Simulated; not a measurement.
C3H8O2Si

| atom | x (Å) | y (Å) | z (Å) |
| --- | --- | --- | --- |
| C | -0.0557 | -2.8028 | -0.1022 |
| C | 0.5377 | -1.6522 | 0.2758 |
| O | 0.1224 | -0.4190 | -0.1460 |
| Si | 0.7703 | 1.1115 | 0.4700 |
| C | 0.0477 | 2.2195 | -0.9319 |
| O | -1.1789 | 1.2699 | 1.5357 |
| H | -0.9159 | -2.8032 | -0.7882 |
| H | 0.3298 | -3.7636 | 0.2646 |
| H | 1.4141 | -1.6544 | 0.9557 |
| H | -1.0462 | 0.9307 | 2.4463 |
| H | -0.0939 | 3.2626 | -0.5778 |
| H | 0.7841 | 2.2568 | -1.7654 |
| H | -0.9107 | 1.8448 | -1.3498 |
| H | -1.6277 | 0.5311 | 1.0612 |

Computed with RKS BLYP/def2-SVP.

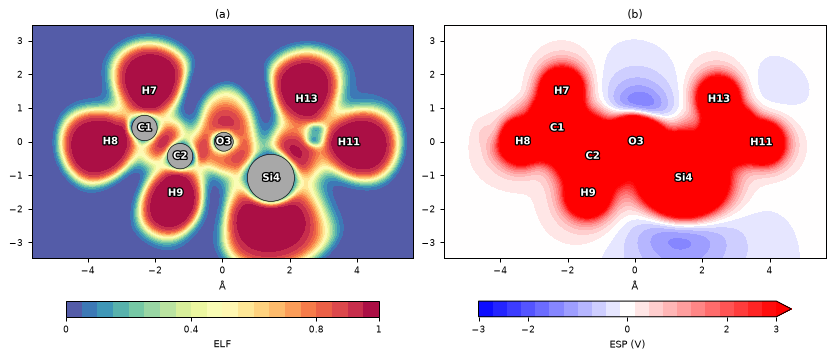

Figure 1. (a) ELF; (b) electrostatic potential on the plane of atoms C2, C1 and H7. Grey discs cover the atomic cores in the ELF map.

Describe what can be read from this map.

Atoms in the plane: C, O, Si and H.
C–C (1.35 Å): the ELF peaks at about 0.95 between the atoms, as expected for a covalent bond.
C–O (1.37 Å): the ELF peaks at about 0.90 between the atoms: a polar covalent bond.
Si–O (1.77 Å): the ELF peaks at about 0.85 between the atoms, as expected for a shared but strongly polarised pair.
C–H (1.10 Å): the ELF climbs to about 1 towards the hydrogen, as it does in any bond to H: a covalent bond by its length.
The ELF also peaks beside Si4 and O3, away from the bonds: lone-pair regions.
In this plane, outside the dense part of the molecule, the potential is most negative (−1.5 V) near O3.

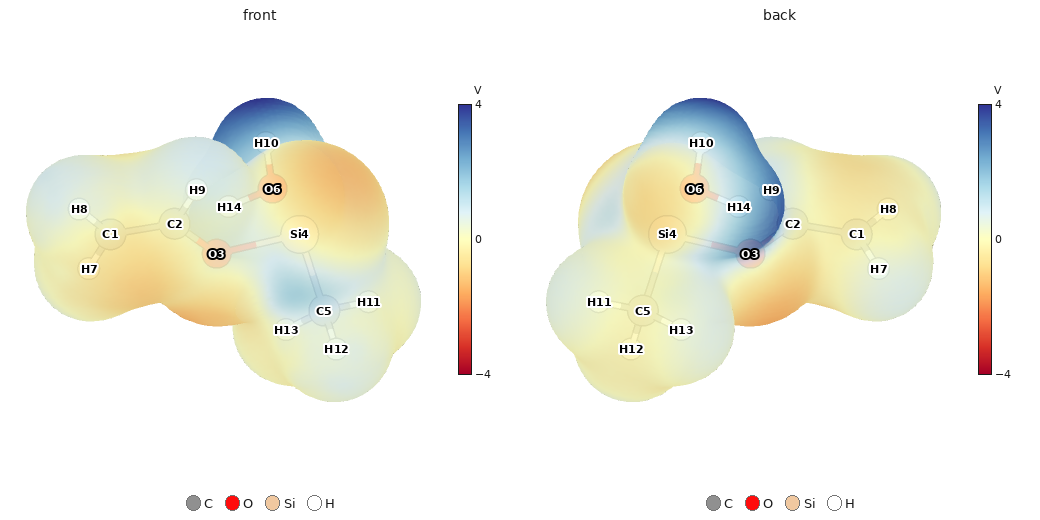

Figure 2. The molecular electrostatic potential painted on the density surface at 0.004 e/bohr³, seen from the front and from behind; red is negative and blue positive.

Which sites attract a positive test charge, and which a negative one?

A positive charge is drawn to the negative regions and a negative charge to the positive ones. The most negative region (about −1.4 V) lies over O3, the most positive (about +3.8 V) over H10. O3 is a likely acceptor of a hydrogen bond.

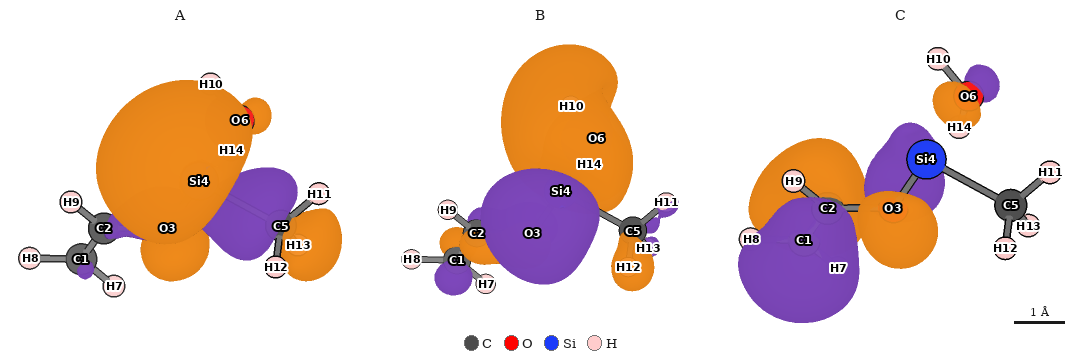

Figure 3. Three frontier orbitals at ±0.08 Å⁻³ᐟ² (orange and purple are the two phases), in no order.

Which picture is the HOMO−1, the HOMO and the LUMO?

C is the HOMO−1 (−5.08 eV). Its weight (Hirshfeld) is mainly on C1 (about 40 %), C2 (about 25 %) and O3 (about 20 %). A is the HOMO (−4.59 eV). By Hirshfeld shares it lies mainly on Si4 (about 65 %), C5 (about 15 %) and O3 (about 10 %). B is the LUMO (−1.10 eV). It lies mainly on Si4 (about 50 %), H10 (about 15 %) and O6 (about 15 %).

What is the HOMO–LUMO gap?

3.49 eV between the orbital energies.

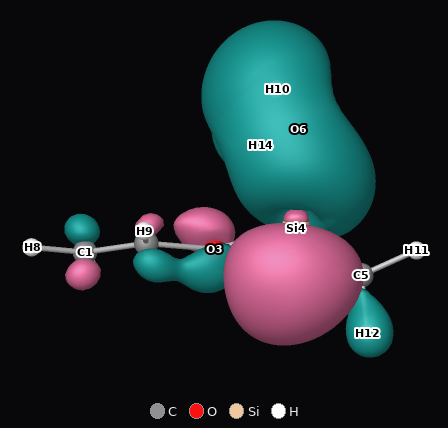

Figure 4. One frontier orbital at ±0.1 Å⁻³ᐟ² (teal and pink are the two phases), seen across its widest extent.

Which orbital is it: HOMO or LUMO?

The LUMO, at −1.10 eV. It lies mainly on Si4 (about 50 %), H10 (about 15 %) and O6 (about 15 %).

Timing: the BLYP/def2-SVP relaxation behind this (14 atoms in its input) took 39 s of wall time on 2 threads of Intel Xeon Platinum 8488C (Sapphire Rapids), with a peak memory of 0.19 GiB. Command: `dft run input.yaml --threads 2 --pin off --max-ram 3072MiB --backend cpu --events-out ev --progress --plain --runs-dir out`. The host was shared, and the program was a development build.
